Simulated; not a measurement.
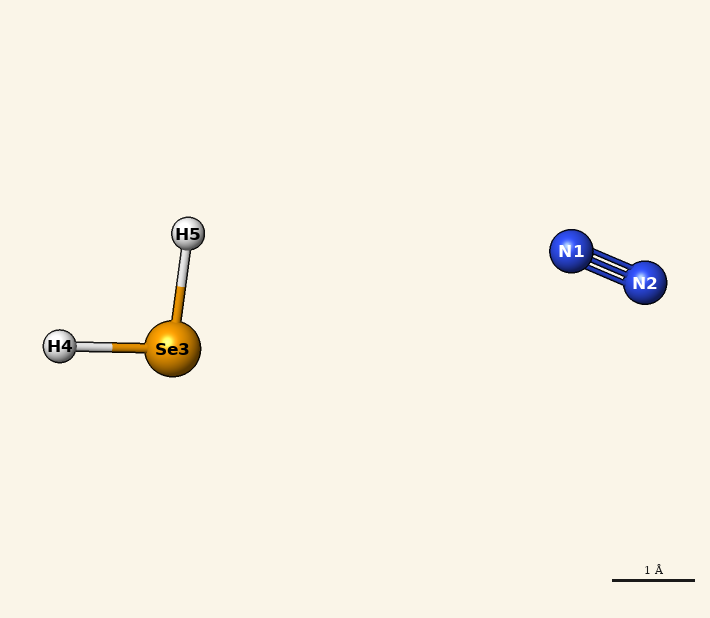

Simulated data, not a measurement (program: the program).

Numbered structure. Geometry: a pair of rigid molecules at a changed separation.

Give the bond lengths.

```csv
bond,length (Å),order
N1–N2,1.089,triple
Se3–H4,1.467,single
Se3–H5,1.466,single
```

The PBE-D4/def2-TZVPPD run behind this (5 atoms in its input) took 0.9 s of wall time on 2 threads of Intel Xeon Platinum 8488C. The host was shared, and the program was a development build.
